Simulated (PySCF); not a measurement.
**C2H9BN2: spin-spin couplings at several levels of theory**

How much do the spin-spin couplings of C2H9BN2 (`CN(C)BN`) depend on the level of theory, and what does each level cost?

Computed with PySCF 2.14.0, with density-fitted response routines of our own, on a single molecule in the gas phase. Atoms are numbered from 0 throughout.

## Step 1: The starting structure

14 atoms, charge 0, multiplicity 1; geometry from: GFN2-xTB. The atoms were then displaced at random by about 0.01 Å, so the start is not that level's minimum.

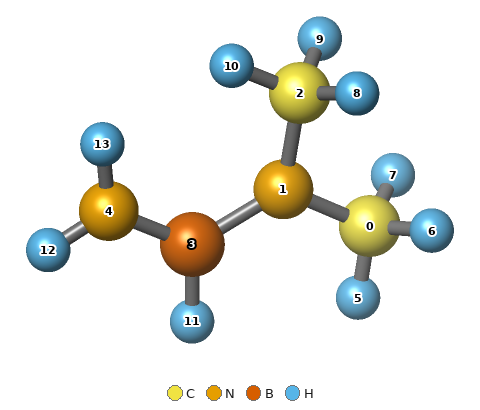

As it starts; carbon yellow, nitrogen amber, boron orange, hydrogen blue, atoms numbered; sticks join atoms by distance.

## Step 2: Relaxing the molecule at PBE0-D3(BJ)/def2-SVP

Job settings and geometry (Å):

```
{"job": {"xc": "PBE0", "basis": "def2-SVP", "d3": "d3bj", "grid": 1, "shake": 0.01, "kind": "geom"}, "charge": 0, "multiplicity": 1}
C     -1.337400    -1.069000     0.008260
N     -0.257950    -0.161720     0.268270
C     -0.702130     1.023320     0.965020
B      1.097080    -0.445030    -0.130800
N      2.146350     0.400940     0.109030
H     -1.012270    -1.918470    -0.531070
H     -2.109950    -0.545180    -0.606650
H     -1.818530    -1.359020     0.934040
H     -1.423520     1.587240     0.402950
H     -1.150030     0.757120     1.941170
H      0.151380     1.679050     1.182040
H      1.278880    -1.452150    -0.688440
H      3.053760     0.193530    -0.181530
H      2.077170     1.294280     0.599950
```

Started as:

```sh
$ OMP_NUM_THREADS=1 python probes_run.py task.json out
```

One launch serves the whole session: the jobs run in the order shown.

The program printed:

```text
step   0  E = -215.63441592  max force = 0.045960
step   1  E = -215.64013703  max force = 0.011428
step   2  E = -215.64068586  max force = 0.005069
step   3  E = -215.64106355  max force = 0.004472
step   4  E = -215.64102925  max force = 0.004545
step   5  E = -215.64128871  max force = 0.001906
step   6  E = -215.64133280  max force = 0.001784
step   7  E = -215.64138922  max force = 0.000861
step   8  E = -215.64142068  max force = 0.000417
step   9  E = -215.64142954  max force = 0.000323
optimisation converged
```

Run time: 63 s. Hardware: 1 thread of Arm Neoverse N1, shared host; peak memory 0.48 GiB.

Relaxation path:

| step | energy from step 0 (eV) | largest force component (eV/Å) |
| --- | --- | --- |
| 0 | 0.0000 | 2.3634 |
| 1 | -0.1557 | 0.5877 |
| 2 | -0.1706 | 0.2607 |
| 3 | -0.1809 | 0.2300 |
| 4 | -0.1800 | 0.2337 |
| 5 | -0.1870 | 0.0980 |
| 6 | -0.1882 | 0.0917 |
| 7 | -0.1898 | 0.0443 |
| 8 | -0.1906 | 0.0214 |
| 9 | -0.1909 | 0.0166 |

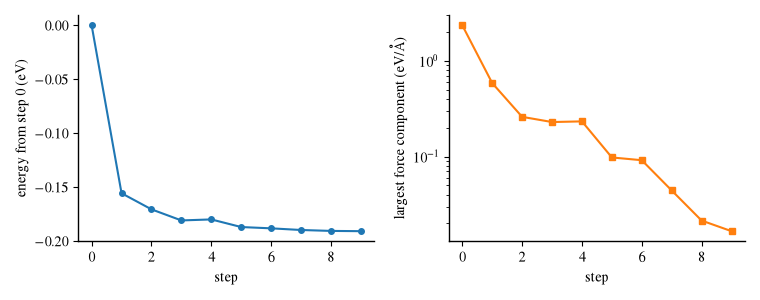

Energy and largest force along the relaxation.

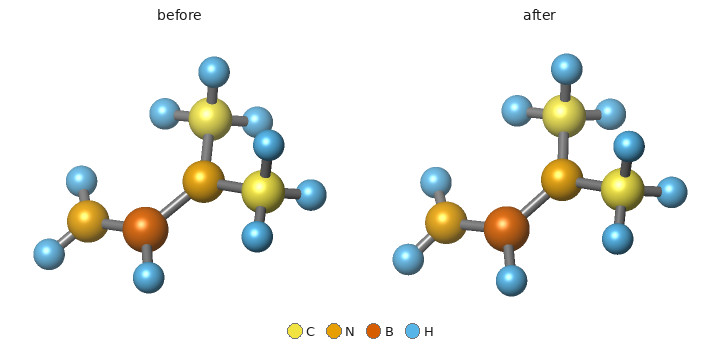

Before and after, at one scale.

Distances of close pairs at the start and the end, largest changes first:

| bond | before (Å) | after (Å) | change (Å) |
| --- | --- | --- | --- |
| B3–H11 | 1.165 | 1.213 | +0.047 |
| B3–N4 | 1.369 | 1.412 | +0.043 |
| C0–H5 | 1.057 | 1.098 | +0.040 |
| N4–H12 | 0.975 | 1.008 | +0.033 |
| C2–H8 | 1.074 | 1.107 | +0.033 |
| C0–H7 | 1.083 | 1.107 | +0.025 |
| N1–B3 | 1.441 | 1.418 | -0.022 |
| N4–H13 | 1.022 | 1.010 | -0.012 |

The next job starts from the end point, and lists it.

| at the end point | value |
| --- | --- |
| point group (found at 0.08 Å tolerance) | Cs |
| rotational constants (GHz, main isotopes) | 8.799, 3.583, 2.631 |
| dipole moment (D) | 1.37 |

## Step 3: Spin-spin couplings: HF/pcJ-1

Job settings and geometry (Å):

```
{"job": {"kind": "j", "xc": "HF", "basis": "pcJ-1"}, "charge": 0, "multiplicity": 1}
C     -1.369869    -1.054164     0.043768
N     -0.279832    -0.147044     0.280519
C     -0.676342     1.084592     0.903234
B      1.053385    -0.470183    -0.079734
N      2.166867     0.370644     0.135047
H     -1.000735    -1.968220    -0.439330
H     -2.141899    -0.607171    -0.612546
H     -1.875673    -1.344361     0.985309
H     -1.402125     1.643837     0.281567
H     -1.157823     0.911874     1.885035
H      0.185482     1.744192     1.072499
H      1.249811    -1.544473    -0.607473
H      3.091259     0.089408    -0.153812
H      2.137218     1.286823     0.559323
```

With the program's defaults for keys left out, this is: HF/pcJ-1 indirect spin-spin coupling, non-relativistic, gas phase.

The program printed:

```text
final grid: 103960 points
cycle   1  E = -214.5708909025  dE =  7.656e-01  |g| = 4.150e-01  |ddm| = 2.667e+00
cycle   2  E = -214.6238085834  dE = -5.292e-02  |g| = 1.327e-01  |ddm| = 3.955e-01
cycle   3  E = -214.6284367297  dE = -4.628e-03  |g| = 5.252e-02  |ddm| = 1.294e-01
cycle   4  E = -214.6291888913  dE = -7.522e-04  |g| = 8.040e-03  |ddm| = 4.846e-02
cycle   5  E = -214.6292056537  dE = -1.676e-05  |g| = 2.729e-03  |ddm| = 7.814e-03
cycle   6  E = -214.6292080001  dE = -2.346e-06  |g| = 5.768e-04  |ddm| = 3.261e-03
cycle   7  E = -214.6292081634  dE = -1.633e-07  |g| = 1.878e-04  |ddm| = 8.899e-04
cycle   8  E = -214.6292081836  dE = -2.021e-08  |g| = 8.213e-05  |ddm| = 2.945e-04
cycle   9  E = -214.6292081866  dE = -2.996e-09  |g| = 1.597e-05  |ddm| = 1.076e-04
cycle  10  E = -214.6292081868  dE = -2.013e-10  |g| = 4.330e-06  |ddm| = 3.081e-05
converged SCF energy = -214.6292081868

Indirect spin-spin couplings (Hz)
  i      j    bonds     total        FC       PSO       DSO        SD
  0 C    1 N    1    -27.240   -26.825     0.260    -0.091    -0.584
  0 C    2 C    2     -1.761    -1.548    -0.179    -0.034         -
  0 C    3 B    2      3.066     3.200    -0.079    -0.053    -0.002
  0 C    4 N    3     -1.653    -1.656    -0.013     0.032    -0.017
  0 C    5 H    1    170.700   169.510     0.511     0.679         -
  0 C    6 H    1    167.734   166.439     0.608     0.687         -
  0 C    7 H    1    167.875   166.581     0.607     0.687         -
  0 C    8 H    3      1.761     1.787     0.041    -0.066         -
  0 C    9 H    3      1.843     1.868     0.037    -0.061         -
  0 C   10 H    3     11.841    11.880     0.518    -0.557         -
  0 C   11 H    3      6.100     6.139    -0.064     0.026         -
  0 C   12 H    4      0.565     0.590     0.341    -0.366         -
  1 N    2 C    1    -26.172   -25.822     0.319    -0.093    -0.577
  1 N    3 B    1    -45.050   -47.126     2.401    -0.129    -0.196
  1 N    4 N    2      0.645     0.692    -0.256     0.000     0.209
  1 N    5 H    2      3.622     3.738    -0.167     0.052    -0.000
  1 N    6 H    2      2.892     3.007    -0.202     0.066     0.020
  1 N    7 H    2      2.887     3.001    -0.201     0.066     0.021
  1 N    8 H    2      3.314     3.449    -0.216     0.063     0.018
  1 N    9 H    2      3.325     3.463    -0.218     0.064     0.016
  1 N   10 H    2      3.116     3.276    -0.207     0.048    -0.001
  1 N   11 H    2     -2.644    -3.008     0.315     0.012     0.037
  1 N   12 H    3     -3.622    -3.760    -0.097     0.205     0.029
  1 N   13 H    3     -0.476    -0.676     0.118     0.016     0.067
  2 C    3 B    2     -0.670    -0.573    -0.006    -0.067    -0.024
  2 C    4 N    3     -1.303    -1.376     0.056     0.000     0.017
  2 C    5 H    3     11.897    11.947     0.515    -0.565         -
  2 C    6 H    3      1.779     1.807     0.030    -0.058         -
  2 C    7 H    3      1.683     1.713     0.034    -0.064         -
  2 C    8 H    1    169.211   167.907     0.599     0.705         -
  2 C    9 H    1    169.201   167.897     0.598     0.705         -
  2 C   10 H    1    165.562   164.206     0.617     0.739         -
  2 C   11 H    3      5.761     5.806     0.395    -0.439         -
  2 C   12 H    4      0.579     0.611     0.399    -0.431         -
  3 B    4 N    1    -43.226   -45.175     2.174    -0.089    -0.136
  3 B    5 H    3      4.772     4.956    -0.355     0.187    -0.016
  3 B    6 H    3      2.604     2.693     0.402    -0.474    -0.017
  3 B    7 H    3      2.495     2.585     0.396    -0.468    -0.018
  3 B    8 H    3      2.358     2.419     0.446    -0.498    -0.008
  3 B    9 H    3      2.414     2.474     0.451    -0.503    -0.008
  3 B   10 H    3      3.166     3.405    -0.261     0.047    -0.025
  3 B   11 H    1    151.152   151.192    -1.111     1.050     0.021
  3 B   12 H    2     -1.363    -0.461     0.034    -0.827    -0.109
  3 B   13 H    2     -3.897    -3.000     0.160    -0.901    -0.156
  4 N    6 H    4     -0.420    -0.446    -0.098     0.118     0.005
  4 N    7 H    4     -0.384    -0.410    -0.097     0.117     0.005
  4 N   11 H    2     -4.704    -5.007     0.208     0.079     0.017
  4 N   12 H    1   -105.184  -101.836    -2.829    -0.229    -0.290
  4 N   13 H    1   -102.397   -98.993    -2.861    -0.254    -0.289
  5 H    6 H    2    -28.333   -28.300     2.413    -2.445         -
  5 H    7 H    2    -28.296   -28.264     2.413    -2.445         -
  5 H    8 H    4     -0.607    -0.479     1.633    -1.762         -
  5 H    9 H    4     -0.598    -0.470     1.645    -1.773         -
  5 H   10 H    4      2.863     2.947     1.917    -2.001         -
  5 H   11 H    4     -0.805    -0.928    -1.681     1.803         -
  5 H   12 H    5     -0.206    -0.101     0.794    -0.899         -
  5 H   13 H    5     -0.226    -0.092     1.231    -1.365         -
  6 H    7 H    2    -23.976   -24.000     2.344    -2.320         -
  6 H    8 H    4     -0.215    -0.221    -1.127     1.133         -
  6 H    9 H    4      0.595     0.726     0.619    -0.749         -
  6 H   10 H    4     -0.634    -0.514     1.608    -1.729         -
  6 H   11 H    4     -0.557    -0.439     0.924    -1.041         -
  6 H   12 H    5     -0.282    -0.170     1.216    -1.327         -
  6 H   13 H    5     -0.346    -0.236     1.007    -1.118         -
  7 H    8 H    4      0.575     0.707     0.665    -0.797         -
  7 H    9 H    4     -0.217    -0.223    -1.126     1.132         -
  7 H   10 H    4     -0.642    -0.521     1.598    -1.719         -
  7 H   11 H    4     -0.596    -0.478     0.915    -1.033         -
  7 H   12 H    5     -0.328    -0.216     1.216    -1.328         -
  7 H   13 H    5     -0.355    -0.244     1.001    -1.112         -
  8 H    9 H    2    -25.174   -25.201     2.322    -2.294         -
  8 H   10 H    2    -28.583   -28.583     2.260    -2.260         -
  8 H   11 H    4     -1.099    -0.997     1.388    -1.491         -
  8 H   12 H    5     -0.342    -0.217     1.475    -1.601         -
  8 H   13 H    5     -0.241    -0.171     0.357    -0.426         -
  9 H   10 H    2    -28.565   -28.564     2.264    -2.264         -
  9 H   11 H    4     -1.049    -0.947     1.398    -1.500         -
  9 H   12 H    5     -0.323    -0.198     1.487    -1.612         -
  9 H   13 H    5     -0.232    -0.162     0.362    -0.431         -
 10 H   11 H    4     -0.707    -0.560     1.302    -1.448         -
 10 H   12 H    5     -0.341    -0.314     1.461    -1.488         -
 11 H   12 H    3      5.324     5.603     0.156    -0.435         -
 11 H   13 H    3     14.920    15.161     2.814    -3.055         -
 12 H   13 H    2    -13.303   -14.090     6.280    -5.493         -
```

Run time: 37 s. Hardware: 1 thread of Arm Neoverse N1, shared host; peak memory 0.83 GiB.

Couplings of 1 Hz or more over one to four bonds, nine at most for each number, with means over like pairs (isotopes 11B, 13C, 1H, 15N):

| pair | bonds | J (Hz) | Fermi contact (Hz) |
| --- | --- | --- | --- |
| C0–H5 | 1 | 168.4 | 167.1 |
| B3–H11 | 1 | 151.2 | 151.2 |
| N4–H12 | 1 | -103.8 | -100.4 |
| N1–B3 | 1 | -45.0 | -47.1 |
| B3–N4 | 1 | -43.2 | -45.2 |
| C0–N1 | 1 | -26.7 | -26.3 |
| H5–H6 | 2 | -27.2 | -27.2 |
| H12–H13 | 2 | -13.3 | -14.1 |
| N4–H11 | 2 | -4.7 | -5.0 |
| N1–H5 | 2 | 3.2 | 3.3 |
| N1–H11 | 2 | -2.6 | -3.0 |
| B3–H12 | 2 | -2.6 | -1.7 |
| C0–C2 | 2 | -1.8 | -1.5 |
| C0–B3 | 2 | 1.2 | 1.3 |
| H11–H12 | 3 | 10.1 | 10.4 |
| C0–H11 | 3 | 5.9 | 6.0 |
| C0–H8 | 3 | 5.1 | 5.2 |
| B3–H5 | 3 | 3.0 | 3.1 |
| N1–H12 | 3 | -2.0 | -2.2 |
| C0–N4 | 3 | -1.5 | -1.5 |

Means hide unlike values in this fixed geometry: H11–H12 from 5.3 to 14.9 Hz; C0–H8 from 1.7 to 11.9 Hz. They hold only if the pairs exchange fast.

The spin-dipole term was solved for some atoms only; pairs without it lack that part.

Quadrupole couplings from the field gradients of the same density:

| atom | isotope | eQq/h (MHz) | η |
| --- | --- | --- | --- |
| N1 | 14N | -4.699 | 0.52 |
| N4 | 14N | -4.118 | 0.50 |
| B3 | 11B | 3.180 | 0.06 |

## Step 4: Indirect couplings: LDA/pcJ-1

Settings changed since step 3:

```diff
@@ -1,2 +1,2 @@
-{"job": {"kind": "j", "xc": "HF", "basis": "pcJ-1"}, "charge": 0, "multiplicity": 1}
+{"job": {"kind": "j", "xc": "LDA", "basis": "pcJ-1"}, "charge": 0, "multiplicity": 1}
 C     -1.369869    -1.054164     0.043768
```

Level: LDA/pcJ-1 indirect spin-spin coupling, non-relativistic, gas phase.

The program printed:

```text
coarse grid: 10968 points
cycle   1  E = -213.9680051725  dE =  2.206e-01  |g| = 6.391e-01  |ddm| = 2.755e+00
cycle   2  E = -213.8092944587  dE =  1.587e-01  |g| = 1.036e+00  |ddm| = 1.494e+00
cycle   3  E = -214.0669699314  dE = -2.577e-01  |g| = 1.224e-01  |ddm| = 9.968e-01
cycle   4  E = -214.0692927123  dE = -2.323e-03  |g| = 6.730e-02  |ddm| = 1.172e-01
cycle   5  E = -214.0702662565  dE = -9.735e-04  |g| = 1.014e-02  |ddm| = 4.337e-02
cycle   6  E = -214.0702814155  dE = -1.516e-05  |g| = 5.439e-03  |ddm| = 9.226e-03
cycle   7  E = -214.0702876472  dE = -6.232e-06  |g| = 1.095e-03  |ddm| = 4.429e-03
final grid: 103960 points
cycle   8  E = -214.1217656116  dE = -1.186e-04  |g| = 7.569e-03  |ddm| = 2.104e-02
cycle   9  E = -214.1217407480  dE =  2.486e-05  |g| = 1.238e-02  |ddm| = 1.397e-02
cycle  10  E = -214.1217758899  dE = -3.514e-05  |g| = 1.882e-03  |ddm| = 9.913e-03
cycle  11  E = -214.1217760111  dE = -1.212e-07  |g| = 1.689e-03  |ddm| = 2.002e-03
cycle  12  E = -214.1217765680  dE = -5.569e-07  |g| = 2.095e-04  |ddm| = 1.009e-03
cycle  13  E = -214.1217765780  dE = -9.987e-09  |g| = 2.671e-05  |ddm| = 1.438e-04
cycle  14  E = -214.1217765781  dE = -1.266e-10  |g| = 6.576e-06  |ddm| = 2.113e-05
converged SCF energy = -214.1217765781

Indirect spin-spin couplings (Hz)
  i      j    bonds     total        FC       PSO       DSO        SD
  0 C    1 N    1     -6.744    -6.325     0.230    -0.091    -0.557
  0 C    2 C    2      2.646     2.949    -0.268    -0.034         -
  0 C    3 B    2      7.207     7.366    -0.102    -0.052    -0.005
  0 C    4 N    3     -1.515    -1.526    -0.010     0.032    -0.011
  0 C    5 H    1    106.357   104.993     0.645     0.719         -
  0 C    6 H    1    104.227   102.723     0.779     0.724         -
  0 C    7 H    1    104.404   102.901     0.778     0.724         -
  0 C    8 H    3      1.702     1.737     0.031    -0.066         -
  0 C    9 H    3      1.777     1.811     0.027    -0.061         -
  0 C   10 H    3      9.647     9.703     0.498    -0.555         -
  0 C   11 H    3      6.733     6.787    -0.081     0.027         -
  1 N    2 C    1     -4.968    -4.652     0.321    -0.093    -0.543
  1 N    3 B    1    -28.127   -30.348     2.616    -0.131    -0.265
  1 N    4 N    2      0.194     0.238    -0.282     0.000     0.237
  1 N    5 H    2     -0.786    -0.655    -0.174     0.050    -0.009
  1 N    6 H    2      0.189     0.371    -0.245     0.065    -0.002
  1 N    7 H    2      0.186     0.366    -0.244     0.065    -0.001
  1 N    8 H    2      0.228     0.432    -0.262     0.062    -0.004
  1 N    9 H    2      0.238     0.444    -0.263     0.062    -0.005
  1 N   10 H    2     -1.207    -1.019    -0.225     0.047    -0.010
  1 N   11 H    2     -4.887    -5.282     0.353     0.012     0.030
  1 N   12 H    3     -3.789    -3.926    -0.072     0.205     0.004
  1 N   13 H    3     -1.356    -1.555     0.138     0.015     0.045
  2 C    3 B    2      2.702     2.816    -0.024    -0.067    -0.023
  2 C    4 N    3     -1.435    -1.535     0.085     0.000     0.016
  2 C    5 H    3     10.226    10.295     0.495    -0.564         -
  2 C    6 H    3      1.898     1.936     0.019    -0.058         -
  2 C    7 H    3      1.796     1.835     0.023    -0.063         -
  2 C    8 H    1    105.759   104.253     0.765     0.741         -
  2 C    9 H    1    105.756   104.250     0.765     0.741         -
  2 C   10 H    1    101.747   100.122     0.845     0.780         -
  2 C   11 H    3      3.299     3.355     0.382    -0.438         -
  2 C   12 H    4      0.323     0.362     0.390    -0.429         -
  3 B    4 N    1    -26.551   -28.692     2.401    -0.092    -0.168
  3 B    5 H    3      4.608     4.819    -0.377     0.192    -0.025
  3 B    6 H    3      1.648     1.746     0.389    -0.470    -0.017
  3 B    7 H    3      1.550     1.648     0.383    -0.464    -0.017
  3 B    8 H    3      1.089     1.154     0.436    -0.495    -0.007
  3 B    9 H    3      1.141     1.206     0.441    -0.500    -0.007
  3 B   10 H    3      2.383     2.661    -0.292     0.050    -0.036
  3 B   11 H    1    108.385   108.047    -1.044     1.112     0.269
  3 B   12 H    2      3.230     4.232    -0.110    -0.813    -0.079
  3 B   13 H    2      0.342     1.315     0.039    -0.888    -0.123
  4 N    5 H    4     -0.357    -0.395    -0.052     0.088     0.002
  4 N    6 H    4     -0.274    -0.302    -0.095     0.118     0.005
  4 N    7 H    4     -0.217    -0.245    -0.094     0.117     0.005
  4 N   10 H    4     -0.756    -0.760     0.072    -0.119     0.051
  4 N   11 H    2     -6.903    -7.237     0.241     0.078     0.016
  4 N   12 H    1    -73.102   -69.483    -2.928    -0.234    -0.458
  4 N   13 H    1    -68.306   -64.474    -3.091    -0.261    -0.481
  5 H    6 H    2     -8.729    -8.756     2.416    -2.389         -
  5 H    7 H    2     -8.727    -8.754     2.416    -2.389         -
  5 H    8 H    4     -0.208    -0.082     1.627    -1.753         -
  5 H    9 H    4     -0.199    -0.074     1.639    -1.764         -
  5 H   10 H    4      2.301     2.384     1.909    -1.993         -
  5 H   11 H    4     -0.313    -0.420    -1.701     1.808         -
  5 H   13 H    5     -0.165    -0.036     1.230    -1.359         -
  6 H    7 H    2     -6.926    -7.008     2.344    -2.263         -
  6 H    9 H    4      0.611     0.729     0.621    -0.739         -
  6 H   10 H    4     -0.225    -0.107     1.602    -1.720         -
  6 H   11 H    4     -0.408    -0.296     0.920    -1.033         -
  6 H   13 H    5     -0.243    -0.137     1.007    -1.112         -
  7 H    8 H    4      0.589     0.709     0.667    -0.787         -
  7 H   10 H    4     -0.232    -0.114     1.592    -1.710         -
  7 H   11 H    4     -0.438    -0.326     0.912    -1.024         -
  7 H   12 H    5     -0.173    -0.069     1.217    -1.322         -
  7 H   13 H    5     -0.247    -0.141     1.001    -1.106         -
  8 H    9 H    2     -7.724    -7.808     2.321    -2.237         -
  8 H   10 H    2     -8.817    -8.883     2.267    -2.201         -
  8 H   11 H    4     -0.510    -0.412     1.387    -1.485         -
  8 H   12 H    5     -0.273    -0.150     1.468    -1.591         -
  8 H   13 H    5     -0.194    -0.135     0.363    -0.422         -
  9 H   10 H    2     -8.791    -8.857     2.271    -2.205         -
  9 H   11 H    4     -0.478    -0.381     1.397    -1.494         -
  9 H   12 H    5     -0.258    -0.135     1.480    -1.603         -
  9 H   13 H    5     -0.187    -0.128     0.368    -0.427         -
 11 H   12 H    3      4.012     4.298     0.125    -0.410         -
 11 H   13 H    3     10.191    10.442     2.787    -3.038         -
 12 H   13 H    2     -0.225    -1.096     6.293    -5.422         -
```

Wall time 28 s (1 thread of Arm Neoverse N1, shared host); peak memory 0.74 GiB.

Key values: J(B3,H11) 108.4 Hz, J(C0,H5) 104.7 Hz, J(N4,H12) -70.7 Hz (means over like pairs).

[end of part 1 of 4]
